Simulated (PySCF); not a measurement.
Input file:

```
{"job": {"kind": "nmr", "xc": "PBE0", "basis": "pcSseg-1"}, "charge": 0, "multiplicity": 1}
C      2.265037    -0.298849     1.099432
N      1.479599     0.236799     0.019073
C      1.995188    -0.144478    -1.274059
Si    -0.106255     0.854784     0.247709
C     -0.362606     2.116143    -1.169627
O     -1.418086     2.446231    -1.649034
N     -1.355937    -0.325480     0.168804
C     -2.731683    -0.003858    -0.146633
C     -1.242248    -1.572196     0.892796
H      2.277248    -1.396120     1.087322
H      1.857428     0.032334     2.049786
H      3.299564     0.048716     1.018881
H      2.011191    -1.233861    -1.395063
H      1.375351     0.279598    -2.059475
H      3.019612     0.224262    -1.390101
H     -0.017346     1.627588     1.501617
H      0.561142     2.619342    -1.531656
H     -2.771434     0.917664    -0.717581
H     -3.331383     0.115714     0.762445
H     -3.168470    -0.809847    -0.742338
H     -0.195090    -1.807022     1.058598
H     -1.745824    -1.521345     1.865003
H     -1.699751    -2.379133     0.314179
```

Command:

```sh
OMP_NUM_THREADS=1 python probes_run.py task.json out
```

Geometry: GFN2-xTB.

All numbers below come from PBE0/pcSseg-1, SCF density, gas phase, non-relativistic in PySCF.

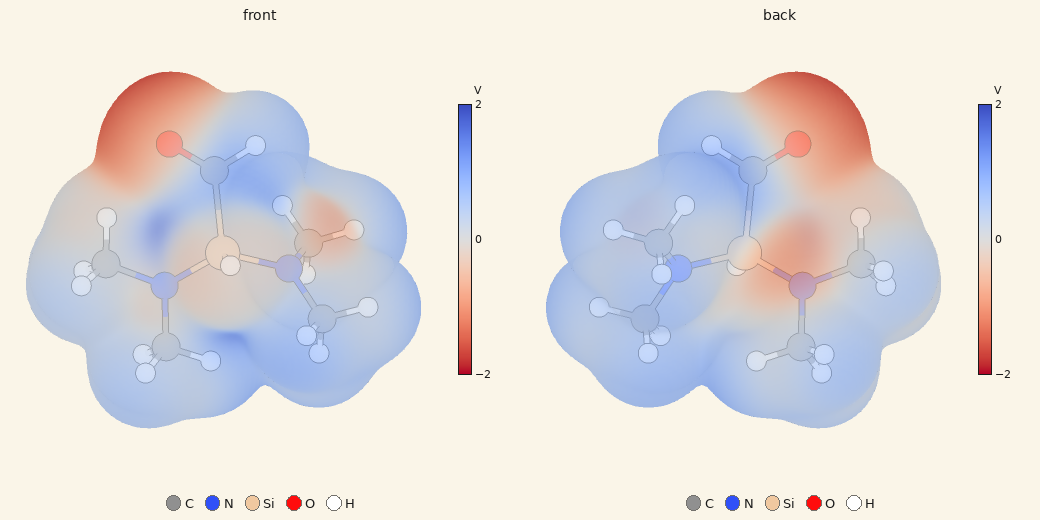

C5H14N2OSi (SMILES CN(C)[SiH](C=O)N(C)C). The electrostatic potential painted on the density surface at 0.002 e/bohr³, seen from the front and from behind; the colour scale runs from red (negative) to blue (positive).

Question: Describe the electrostatic potential map.

Answer: The most negative region (about −1.6 V) lies over O6, the most positive (about +1.0 V) over Si4 and C5. O6 is a likely acceptor of a hydrogen bond.

Time and hardware: the PBE0/pcSseg-1 NMR shielding run behind this (23 atoms in its input) needed 2.2 min of wall time on one thread of Arm Neoverse N1, with a peak memory of 1.1 GiB. The host was shared with other jobs.
